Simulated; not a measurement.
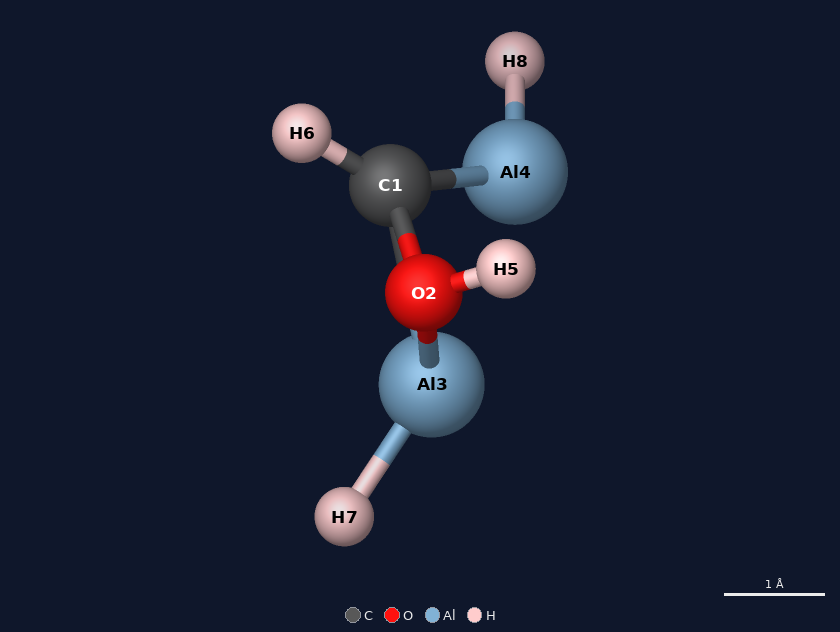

Orthographic view with a scale bar. Computed geometry: PBE-D4/def2-SVP optimisation. No frequency run is at hand to confirm it as a minimum.

Reconstruct the coordinates (Å) as seen: x to the right, y up, z towards the viewer, origin at the mean of the atomic positions.

```xyz
8
CH4Al2O
C   -0.39   0.67   0.31
O   -0.05  -0.41   1.33
Al   0.03  -1.34  -0.39
Al   0.87   0.81  -1.15
H    0.78  -0.17   1.78
H   -1.28   1.20   0.70
H   -0.85  -2.67  -0.28
H    0.87   1.92  -2.30
```

Timing: the calculation behind this (8 atoms in its input) took 24 s of wall time on 2 threads of Arm Neoverse V2. The host was shared, so the time is rough. The program was a development build.
